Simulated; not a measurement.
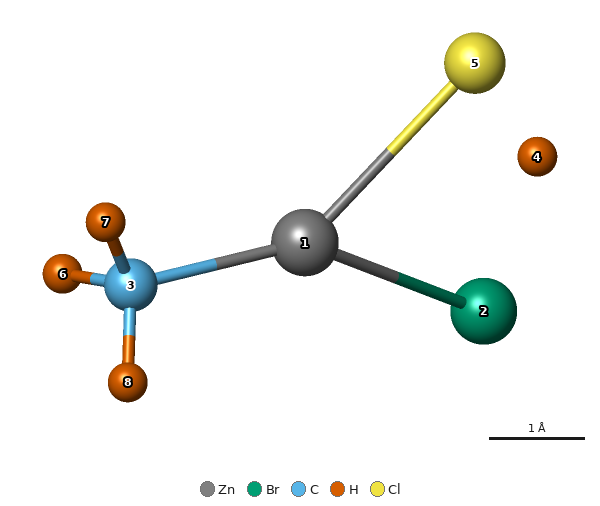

Fig. 1: The input geometry (ball-and-stick view, seen at a tilt; atoms are numbered from 1 in the order of the input). Sticks mark near contacts. Bond lengths as drawn: Br–Zn 2.83 Å, Cl–Zn 2.62 Å, C–H 1.08 Å and C–Zn 2.01 Å.

Run report: CH4BrClZn, geometry relaxation

System: CH4BrClZn.
Method: RHF/def2-SVP.

The input holds or restrains some coordinates. It belongs to a series of runs on one base structure; here: pulled along the bonds that form and break, towards end B. Figures and captions count atoms from 1; the log counts them from 0 in places.

The input:
```yaml
crystal:
  periodic: [false, false, false]
  atoms:
    - { symbol: Zn, position_ang: [0.1013, 0.0492, -0.2599] }
    - { symbol: Br, position_ang: [0.9638, -1.2844, -2.5997] }
    - { symbol: C, position_ang: [-0.0568, -0.1807, 1.7262] }
    - { symbol: H, position_ang: [0.0229, 0.4156, -3.0242] }
    - { symbol: Cl, position_ang: [-0.7646, 1.6837, -2.1136] }
    - { symbol: H, position_ang: [-0.6603, -1.0565, 1.937] }
    - { symbol: H, position_ang: [-0.5283, 0.6893, 2.1647] }
    - { symbol: H, position_ang: [0.922, -0.3161, 2.1694] }
basis:
  gaussian: { orbitals: def2-SVP }
hamiltonian:
  xc: hf
relax:
  f_tol: 0.15
  max_steps: 25
  restrain:
    - { distance: [0, 4], at: 2.24, k: 30.0 }
    - { distance: [3, 1], at: 1.51, k: 30.0 }
    - { distance: [0, 1], at: 3.72, k: 30.0 }
    - { distance: [3, 4], at: 2.63, k: 30.0 }
```

Machine: 2 threads of Arm Neoverse V2, 24 GiB of memory available, shared host.

Launched with:
```bash
dft run input.yaml --threads 2 --pin off --max-ram 3072MiB --backend cpu --events-out ev --progress --plain --runs-dir out
```

Log:
```
The last accepted step is kept in [file] (removed where the run ends without a failure and the disk answers)
Engine: dft, aarch64-unknown-linux-gnu
Functional definition: HF
  exchange = exact_x
  correlation = 0
1200 factors; integrals over basis functions are off by at most 2.8e-4 eV
mean field evaluation 1: about -131951.2926 eV, gradient 2.6e1 eV
mean field evaluation 2: about -131951.4428 eV, gradient 2.6e1 eV
mean field evaluation 4: about -131953.3150 eV, gradient 2.9e0 eV
mean field evaluation 8: about -131953.3397 eV, gradient 1.7e-4 eV
mean field -131953.33968950 eV, -4849.1957924029 hartree, gradient 2.0e-5 eV, S^2 0.000000; 0 other end points of the search recorded, 0 dependent functions left out
the calculation of the forces begins
reference -131953.33968950 eV, -4849.1957924029 hartree; 46, 46 occupied and 69, 69 virtual orbitals, 1200 factors
relax step   1: F+E_penalty+E_count = -131953.33968950 eV  Δ(F+E_penalty+E_count) = +0.000e0 eV  max|allowed force component| = 2.016e0 eV/Å  E_restraint = 29.18228532 eV  max|allowed force component, restraints' pulls added| = 3.110e1 eV/Å  Δτ_max = 0.0000 Å  (37 SCF iters, accepted)
  distance Zn 0 - Cl 4 = 2.6187 Å
  distance H 3 - Br 1 = 1.9888 Å
  distance Zn 0 - Br 1 = 2.8279 Å
  distance H 3 - Cl 4 = 1.7485 Å
these checks for a lower state are left out or cut short: starts, cluster_reference, orbital_swaps, neighbouring_geometries, increment
1200 factors; integrals over basis functions are off by at most 2.8e-4 eV
mean field evaluation 16: about -131953.3638 eV, gradient 1.4e-2 eV
mean field -131953.36382594 eV, -4849.1966794008 hartree, gradient 9.1e-6 eV, S^2 0.000000; 0 other end points of the search recorded, 0 dependent functions left out
the calculation of the forces begins
reference -131953.36382594 eV, -4849.1966794008 hartree; 46, 46 occupied and 69, 69 virtual orbitals, 1200 factors
relax step   2: F+E_penalty+E_count = -131953.36382594 eV  Δ(F+E_penalty+E_count) = -2.414e-2 eV  max|allowed force component| = 2.816e0 eV/Å  E_restraint = 13.35452741 eV  max|allowed force component, restraints' pulls added| = 2.222e1 eV/Å  Δτ_max = 0.1950 Å  (37 SCF iters, accepted)
  distance Zn 0 - Cl 4 = 2.5143 Å
  distance H 3 - Br 1 = 1.7880 Å
  distance Zn 0 - Br 1 = 3.0969 Å
  distance H 3 - Cl 4 = 2.0388 Å
these checks for a lower state are left out or cut short: starts, cluster_reference, orbital_swaps, neighbouring_geometries, increment
1200 factors; integrals over basis functions are off by at most 6.3e-4 eV
mean field -131954.03715088 eV, -4849.2214236360 hartree, gradient 6.9e-6 eV, S^2 0.000000; 0 other end points of the search recorded, 0 dependent functions left out
the calculation of the forces begins
reference -131954.03715088 eV, -4849.2214236360 hartree; 46, 46 occupied and 69, 69 virtual orbitals, 1200 factors
relax step   3: F+E_penalty+E_count = -131954.03715088 eV  Δ(F+E_penalty+E_count) = -6.733e-1 eV  max|allowed force component| = 2.564e0 eV/Å  E_restraint = 4.11736786 eV  max|allowed force component, restraints' pulls added| = 1.100e1 eV/Å  Δτ_max = 0.1950 Å  (37 SCF iters, accepted)
  distance Zn 0 - Cl 4 = 2.3979 Å
  distance H 3 - Br 1 = 1.5934 Å
  distance Zn 0 - Br 1 = 3.3260 Å
  distance H 3 - Cl 4 = 2.3344 Å
these checks for a lower state are left out or cut short: starts, cluster_reference, orbital_swaps, neighbouring_geometries, increment
1200 factors; integrals over basis functions are off by at most 9.8e-4 eV
mean field evaluation 32: about -131954.5099 eV, gradient 9.6e-1 eV
mean field -131954.51374504 eV, -4849.2389381485 hartree, gradient 7.5e-6 eV, S^2 0.000000; 0 other end points of the search recorded, 0 dependent functions left out
the calculation of the forces begins
reference -131954.51374504 eV, -4849.2389381485 hartree; 46, 46 occupied and 69, 69 virtual orbitals, 1200 factors
relax step   4: F+E_penalty+E_count = -131954.51374504 eV  Δ(F+E_penalty+E_count) = -4.766e-1 eV  max|allowed force component| = 1.207e0 eV/Å  E_restraint = 0.18646811 eV  max|allowed force component, restraints' pulls added| = 2.230e0 eV/Å  Δτ_max = 0.1951 Å  (36 SCF iters, accepted)
  distance Zn 0 - Cl 4 = 2.2409 Å
  distance H 3 - Br 1 = 1.4600 Å
  distance Zn 0 - Br 1 = 3.6249 Å
  distance H 3 - Cl 4 = 2.6002 Å
these checks for a lower state are left out or cut short: starts, cluster_reference, orbital_swaps, neighbouring_geometries, increment
1200 factors; integrals over basis functions are off by at most 9.6e-4 eV
mean field -131954.61016673 eV, -4849.2424815800 hartree, gradient 8.3e-6 eV, S^2 0.000000; 0 other end points of the search recorded, 0 dependent functions left out
the calculation of the forces begins
reference -131954.61016673 eV, -4849.2424815800 hartree; 46, 46 occupied and 69, 69 virtual orbitals, 1200 factors
relax step   5: F+E_penalty+E_count = -131954.61016673 eV  Δ(F+E_penalty+E_count) = -9.642e-2 eV  max|allowed force component| = 1.118e0 eV/Å  E_restraint = 0.03435332 eV  max|allowed force component, restraints' pulls added| = 5.794e-1 eV/Å  Δτ_max = 0.1938 Å  (36 SCF iters, accepted)
  distance Zn 0 - Cl 4 = 2.2233 Å
  distance H 3 - Br 1 = 1.4652 Å
  distance Zn 0 - Br 1 = 3.7211 Å
  distance H 3 - Cl 4 = 2.6317 Å
these checks for a lower state are left out or cut short: starts, cluster_reference, orbital_swaps, neighbouring_geometries, increment
1200 factors; integrals over basis functions are off by at most 9.2e-4 eV
mean field -131954.64957978 eV, -4849.2439299830 hartree, gradient 8.2e-6 eV, S^2 0.000000; 0 other end points of the search recorded, 0 dependent functions left out
the calculation of the forces begins
reference -131954.64957978 eV, -4849.2439299830 hartree; 46, 46 occupied and 69, 69 virtual orbitals, 1200 factors
relax step   6: F+E_penalty+E_count = -131954.64957978 eV  Δ(F+E_penalty+E_count) = -3.941e-2 eV  max|allowed force component| = 1.148e0 eV/Å  E_restraint = 0.03277221 eV  max|allowed force component, restraints' pulls added| = 4.033e-1 eV/Å  Δτ_max = 0.1999 Å  (36 SCF iters, accepted)
  distance Zn 0 - Cl 4 = 2.2227 Å
  distance H 3 - Br 1 = 1.4670 Å
  distance Zn 0 - Br 1 = 3.7240 Å
  distance H 3 - Cl 4 = 2.6350 Å
these checks for a lower state are left out or cut short: starts, cluster_reference, orbital_swaps, neighbouring_geometries, increment
1200 factors; integrals over basis functions are off by at most 8.5e-4 eV
mean field evaluation 64: about -131954.6658 eV, gradient 8.2e-6 eV
mean field -131954.66580759 eV, -4849.2445263441 hartree, gradient 8.2e-6 eV, S^2 0.000000; 0 other end points of the search recorded, 0 dependent functions left out
the calculation of the forces begins
reference -131954.66580759 eV, -4849.2445263441 hartree; 46, 46 occupied and 69, 69 virtual orbitals, 1200 factors
relax step   7: F+E_penalty+E_count = -131954.66580759 eV  Δ(F+E_penalty+E_count) = -1.623e-2 eV  max|allowed force component| = 1.158e0 eV/Å  E_restraint = 0.03250143 eV  max|allowed force component, restraints' pulls added| = 8.122e-2 eV/Å  Δτ_max = 0.1276 Å  (36 SCF iters, accepted)
```

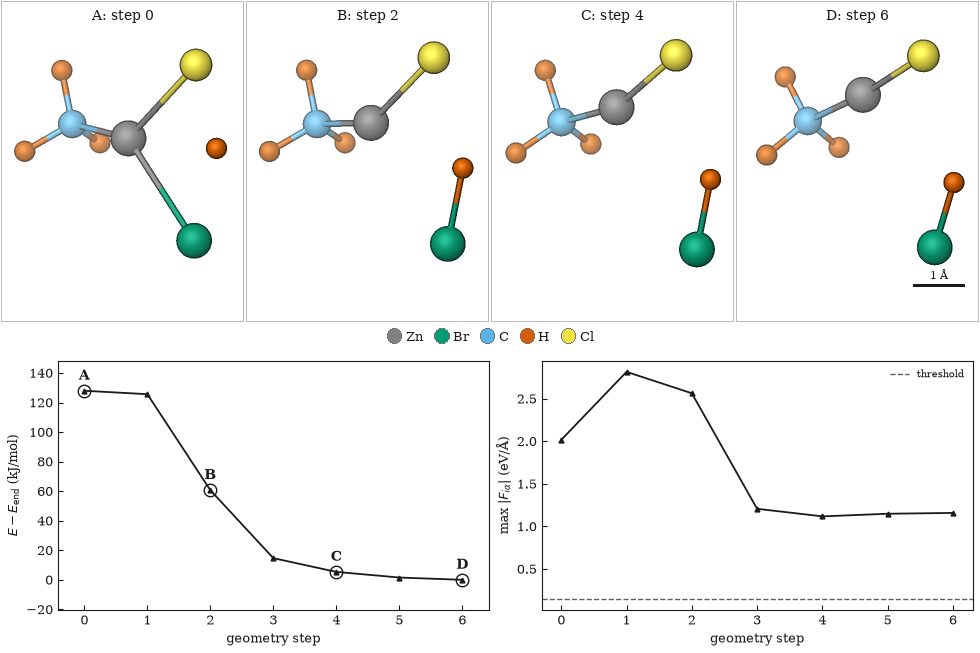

Fig. 2: Frames of the restrained relaxation (ball-and-stick view, seen at a tilt) above the curves, on which the letters mark them (the first geometry is step 0 here and step 1 in the log).

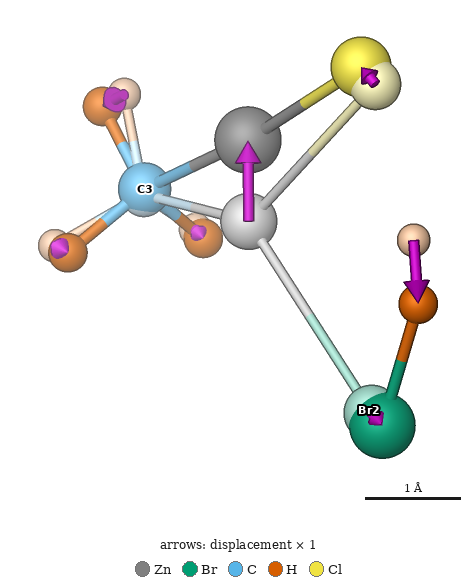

Fig. 3: Start (faint) and end (solid) with the displacements as pink arrows, at true length (ball-and-stick view, seen at a tilt). The two geometries are laid on each other by the best rigid fit. Over 6 geometry steps the energy falls by 128.0 kJ/mol. Largest force component: 2 eV/Å at the start, 1.2 eV/Å at the end. Zn1 moves most after the best rigid fit: 0.86 Å. Largest moves by element: Zn 0.86 Å, H 0.68 Å, Cl 0.25 Å, Br 0.20 Å, C 0.06 Å. Among the contacts that change: Zn1–Br2 2.828 → 3.720 Å, Br2–H4 1.989 → 1.468 Å, Zn1–Cl5 2.619 → 2.220 Å, Zn1–C3 2.006 → 1.979 Å. New bonds form: Br2–H4 (1.99 → 1.47 Å). Among the angles that change: C3–Zn1–Cl5 138.3° → 174.9°. (Atoms are counted from 1 in the order of the input.)

```
  distance Zn 0 - Cl 4 = 2.2203 Å
  distance H 3 - Br 1 = 1.4679 Å
  distance Zn 0 - Br 1 = 3.7195 Å
  distance H 3 - Cl 4 = 2.6310 Å
1200 factors; integrals over basis functions are off by at most 8.5e-4 eV
mean field -131954.66580759 eV, -4849.2445263441 hartree, gradient 8.2e-6 eV, S^2 0.000000; 1 other end points of the search recorded, 0 dependent functions left out
the calculation of the forces begins
reference -131954.66580759 eV, -4849.2445263441 hartree; 46, 46 occupied and 69, 69 virtual orbitals, 1200 factors
Total energy: -131954.66580759 eV, -4849.2445263441 hartree
Atom 0 at    -0.372728     0.730079    -0.031313 Å, force    -0.128349     0.319579    -0.533544 eV/Å
Atom 1 at     0.995747    -1.376077    -2.774732 Å, force    -0.576197     1.124979    -0.416843 eV/Å
Atom 2 at    -0.090038    -0.134412     1.726667 Å, force     0.037314    -0.068129    -0.039674 eV/Å
Atom 3 at     0.358569    -0.130404    -3.218471 Å, force     0.592528    -1.158386     0.444451 eV/Å
Atom 4 at    -0.793157     1.839104    -1.908247 Å, force     0.087771    -0.242540     0.490456 eV/Å
Atom 5 at    -0.607594    -1.094133     1.765202 Å, force    -0.013124    -0.042376     0.004930 eV/Å
Atom 6 at    -0.462594     0.483174     2.543204 Å, force    -0.042748     0.081224     0.042857 eV/Å
Atom 7 at     0.971796    -0.317231     1.897589 Å, force     0.042805    -0.014352     0.007366 eV/Å
Dipole moment:     0.012167    -0.091007     0.420809 e Å
```

Trajectory as extended XYZ (Å, eV, eV/Å), 7 frames, from step=1 to step=7:
```
8
Properties=species:S:1:pos:R:3:forces:R:3 step=1 energy=-131953.33969
Zn    0.1013    0.0492   -0.2599   -0.0810   0.0178  -1.2209
Br    0.9638   -1.2844   -2.5997   -0.8935   1.6186   0.3481
C    -0.0568   -0.1807    1.7262    0.0859   0.0222  -0.5359
H     0.0229    0.4156   -3.0242   -0.3439   0.3579   1.7646
Cl   -0.7646    1.6837   -2.1136    1.2583  -2.0162  -0.7349
H    -0.6603   -1.0565    1.9370   -0.1433  -0.2023   0.0836
H    -0.5283    0.6893    2.1647   -0.1382   0.2420   0.1458
H     0.9220   -0.3161    2.1694    0.2556  -0.0399   0.1497
8
Properties=species:S:1:pos:R:3:forces:R:3 step=2 energy=-131953.36383
Zn    0.0265    0.1741   -0.1920   -0.5253   0.9383  -1.8636
Br    0.9730   -1.2874   -2.7530   -1.5521   2.8156  -0.2797
C    -0.0579   -0.1796    1.7310    0.1621  -0.2316  -0.0090
H     0.1193    0.2518   -3.0676    1.1839  -2.2357   1.0456
Cl   -0.7940    1.7245   -1.9934    0.8144  -1.3521   0.5967
H    -0.6614   -1.0580    1.9373   -0.1191  -0.1408   0.0850
H    -0.5295    0.6910    2.1675   -0.1507   0.2240   0.2885
H     0.9241   -0.3163    2.1701    0.1869  -0.0177   0.1366
8
Properties=species:S:1:pos:R:3:forces:R:3 step=3 energy=-131954.03715
Zn   -0.0463    0.2959   -0.1397   -0.6539   1.2155  -1.9837
Br    0.9781   -1.2849   -2.8808   -1.4149   2.5641  -0.3479
C    -0.0567   -0.1819    1.7344    0.1104  -0.2036   0.2517
H     0.2138    0.0916   -3.1261    1.3627  -2.4825   0.5066
Cl   -0.8221    1.7641   -1.8695    0.6282  -1.0557   0.9820
H    -0.6626   -1.0596    1.9382   -0.1062  -0.1215   0.0676
H    -0.5304    0.6917    2.1717   -0.1048   0.0942   0.4116
H     0.9263   -0.3167    2.1717    0.1785  -0.0105   0.1120
8
Properties=species:S:1:pos:R:3:forces:R:3 step=4 energy=-131954.51375
Zn   -0.1432    0.4546   -0.0808   -0.3303   0.5828  -1.2067
Br    1.0025   -1.3125   -3.0311   -0.5574   1.0053  -0.0906
C    -0.0566   -0.1828    1.7478   -0.0219   0.0426   0.1673
H     0.2955   -0.0475   -3.2091    0.5453  -0.9841   0.1146
Cl   -0.8338    1.7831   -1.7480    0.3212  -0.4841   0.4240
H    -0.6647   -1.0636    1.9410   -0.0472  -0.0694   0.0159
H    -0.5323    0.6861    2.2052   -0.0289  -0.0894   0.5520
H     0.9327   -0.3172    2.1749    0.1192  -0.0038   0.0235
8
Properties=species:S:1:pos:R:3:forces:R:3 step=5 energy=-131954.61017
Zn   -0.2182    0.5424   -0.0766   -0.2803   0.5072  -0.6339
Br    1.0241   -1.3501   -3.0299   -0.6290   1.1177  -0.1415
C    -0.0729   -0.1527    1.7544   -0.2137   0.3398   0.5794
H     0.3148   -0.0851   -3.2385    0.6149  -1.0927   0.1708
Cl   -0.8199    1.8068   -1.8036    0.2363  -0.3997   0.3537
H    -0.6452   -1.0712    1.8992    0.0015   0.0000  -0.0291
H    -0.5304    0.6358    2.3923    0.3034  -0.5148  -0.2327
H     0.9479   -0.3258    2.1026   -0.0332   0.0426  -0.0667
8
Properties=species:S:1:pos:R:3:forces:R:3 step=6 energy=-131954.64958
Zn   -0.3215    0.6969   -0.0531   -0.1398   0.2912  -0.6628
Br    1.0181   -1.3870   -2.8336   -0.6296   1.1483  -0.2589
C    -0.0687   -0.1607    1.7041   -0.2027   0.3450   0.4033
H     0.3310   -0.1274   -3.1395    0.6211  -1.1298   0.2648
Cl   -0.8277    1.8708   -1.8714    0.1680  -0.3353   0.4719
H    -0.6145   -1.1021    1.7913    0.0093   0.0062  -0.0466
H    -0.4936    0.5480    2.4377    0.2056  -0.3558  -0.1066
H     0.9770   -0.3385    1.9643   -0.0320   0.0304  -0.0651
8
Properties=species:S:1:pos:R:3:forces:R:3 step=7 energy=-131954.66581
Zn   -0.3727    0.7301   -0.0313   -0.1283   0.3196  -0.5335
Br    0.9957   -1.3761   -2.7747   -0.5762   1.1250  -0.4168
C    -0.0900   -0.1344    1.7267    0.0373  -0.0681  -0.0397
H     0.3586   -0.1304   -3.2185    0.5925  -1.1584   0.4445
Cl   -0.7932    1.8391   -1.9082    0.0878  -0.2425   0.4905
H    -0.6076   -1.0941    1.7652   -0.0131  -0.0424   0.0049
H    -0.4626    0.4832    2.5432   -0.0427   0.0812   0.0429
H     0.9718   -0.3172    1.8976    0.0428  -0.0144   0.0074
```

Results in brief:

| quantity | value |
| --- | --- |
| outcome | converged under the restraints of the input |
| total energy | −131954.6658 eV |
| mean-field energy | −131954.6658 eV |
| largest force (length of the vector) at the end, held atoms and coordinates included | 1.375 eV/Å |
| wall time | 15 s (CPU time 28 s) |
| peak memory | 0.28 GiB |
